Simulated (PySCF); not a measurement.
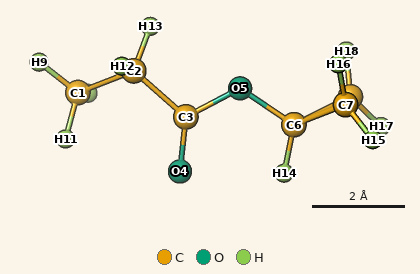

*The structure (ball-and-stick view, seen at a tilt; atoms are numbered from 1 in the order of the input).*

Bond lengths as drawn: C–C 1.50 to 1.52 Å, C–H 1.08 to 1.09 Å and C–O 1.20 to 1.41 Å.

**Run report: C₆H₁₀O₂, excited-state calculation**

System: C₆H₁₀O₂, SMILES CCC(=O)OC1CC1.
Method: TDDFT PBE0/def2-SVPD, vertical, gas phase, core orbitals frozen in the response (PySCF 2.14.0).

The geometry comes from this level: GFN2-xTB.

## The input
```
{"job": {"kind": "uv", "xc": "PBE0", "basis": "def2-SVPD", "nstates": 6, "ntriplets": 2}, "charge": 0, "multiplicity": 1}
C     -3.158841    -0.416231     0.374306
C     -1.962605    -0.053027    -0.496145
C     -0.744901     0.269196     0.341911
O     -0.766829     0.730278     1.452153
O      0.374951    -0.011796    -0.334804
C      1.612823     0.268037     0.284074
C      2.724549     0.740389    -0.597445
C      2.751929    -0.648658    -0.027841
H     -4.054452    -0.515330    -0.233171
H     -2.981479    -1.356035     0.891119
H     -3.319157     0.357532     1.120378
H     -2.187743     0.842263    -1.082159
H     -1.709668    -0.853821    -1.191230
H      1.494044     0.674667     1.281035
H      3.404001     1.480753    -0.205521
H      2.509552     0.844185    -1.649115
H      3.451082    -0.877621     0.760865
H      2.553987    -1.468464    -0.700065
```

The first line tells a small driver script what to run in PySCF; the rest is the geometry in Å.

Hardware: 1 CPU thread, shared host.

Launched with:
```bash
OMP_NUM_THREADS=1 python <driver script> task.json out
```

## What the program printed
```
coarse grid: 14888 points
cycle   1  E = -384.1734189821  dE =  1.224e+00  |g| = 8.597e-01  |ddm| = 6.070e+00
cycle   2  E = -383.8669852336  dE =  3.064e-01  |g| = 1.540e+00  |ddm| = 3.092e+00
cycle   3  E = -384.3094429961  dE = -4.425e-01  |g| = 2.644e-01  |ddm| = 2.252e+00
cycle   4  E = -384.3227491891  dE = -1.331e-02  |g| = 7.348e-02  |ddm| = 3.676e-01
cycle   5  E = -384.3235889743  dE = -8.398e-04  |g| = 2.544e-02  |ddm| = 1.001e-01
cycle   6  E = -384.3237306513  dE = -1.417e-04  |g| = 4.450e-03  |ddm| = 3.953e-02
cycle   7  E = -384.3237348733  dE = -4.222e-06  |g| = 1.203e-03  |ddm| = 9.339e-03
final grid: 143384 points
cycle   8  E = -384.3910577382  dE = -3.126e-05  |g| = 1.361e-02  |ddm| = 1.398e-01
cycle   9  E = -384.3910096430  dE =  4.810e-05  |g| = 2.091e-02  |ddm| = 4.182e-02
cycle  10  E = -384.3910944872  dE = -8.484e-05  |g| = 2.386e-03  |ddm| = 2.524e-02
cycle  11  E = -384.3910955835  dE = -1.096e-06  |g| = 4.358e-04  |ddm| = 2.839e-03
cycle  12  E = -384.3910956144  dE = -3.088e-08  |g| = 1.728e-04  |ddm| = 7.359e-04
cycle  13  E = -384.3910956206  dE = -6.189e-09  |g| = 2.947e-05  |ddm| = 2.822e-04
cycle  14  E = -384.3910956208  dE = -1.804e-10  |g| = 8.584e-06  |ddm| = 7.679e-05
```

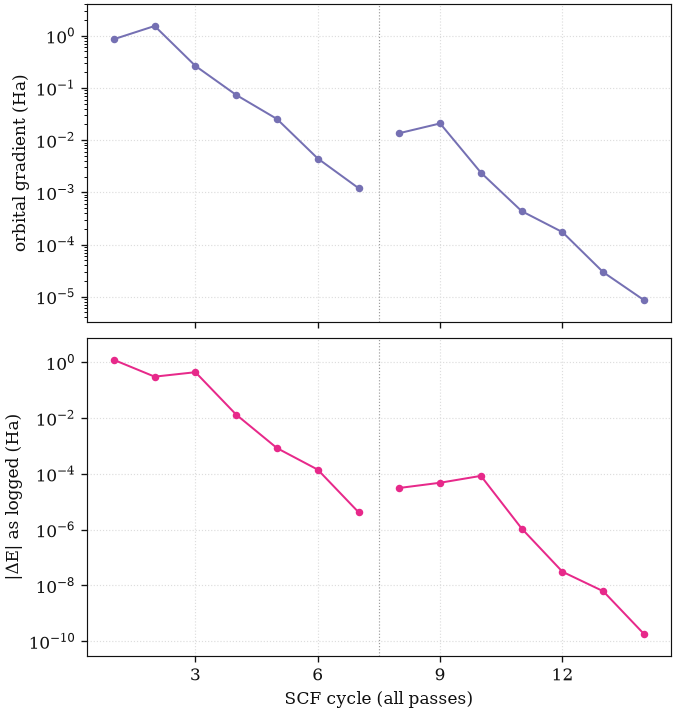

*Convergence of the self-consistent field: orbital gradient and size of the energy change against the SCF cycle. The dotted line marks the change from a coarse to the final integration grid.*

The first 7 cycles use a coarse grid, the final grid takes over at cycle 8, and the field converges after 14 cycles in all.

```
converged SCF energy = -384.3910956208

Static polarisability (au): isotropic 77.799, principal 65.657 70.185 97.556

Singlet excitations
state   eV       nm        f      main configurations
  1   6.0230    205.9   0.00061   H-1->L 0.93
  2   7.1442    173.5   0.19208   H->L 0.96
  3   7.5911    163.3   0.00995   H->L+1 0.91
  4   7.7151    160.7   0.03988   H-1->L+1 0.86
  5   8.0242    154.5   0.01189   H->L+2 0.74, H-2->L 0.09
  6   8.0363    154.3   0.00024   H-2->L 0.84

Triplet excitations (Tamm-Dancoff, eV): 5.4845 5.8936
```

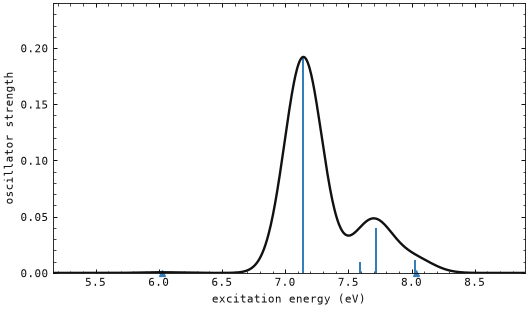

*Computed excitations as sticks (degenerate states added up, dark ones marked on the axis), with a Gaussian envelope of 0.35 eV full width at half maximum, scaled to the tallest.*

Of the 6 states the lowest lies at 6.02 eV (f = 0.001); the strongest line is at 7.14 eV, or 174 nm (f = 0.192).

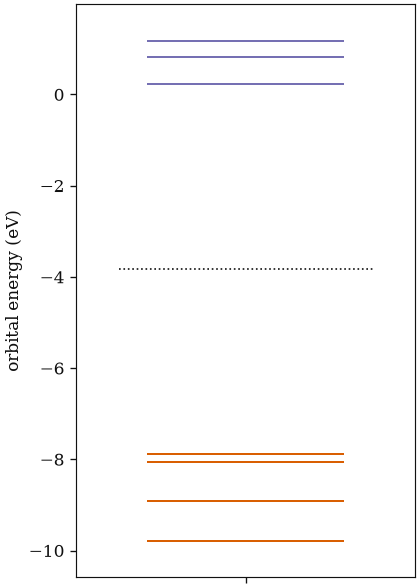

*Orbital energies near the frontier; the dotted line parts filled from empty levels, and levels within 0.02 eV of each other stand side by side.*

Highest filled −7.88 eV, lowest empty 0.24 eV, 8.12 eV apart.

## Key numbers

| quantity | value |
| --- | --- |
| outcome | converged |
| total energy | −384.391096 hartree |
| HOMO | −7.88 eV |
| LUMO | 0.24 eV |
| dipole moment | 2.01 D |
| mean polarisability | 77.80 a.u. |
| lowest singlet excitation | 6.02 eV |
| wall time | 52 s |
| peak memory | 0.92 GiB |

Hardware used: one thread of Arm Neoverse V2. The machine was shared with other jobs.
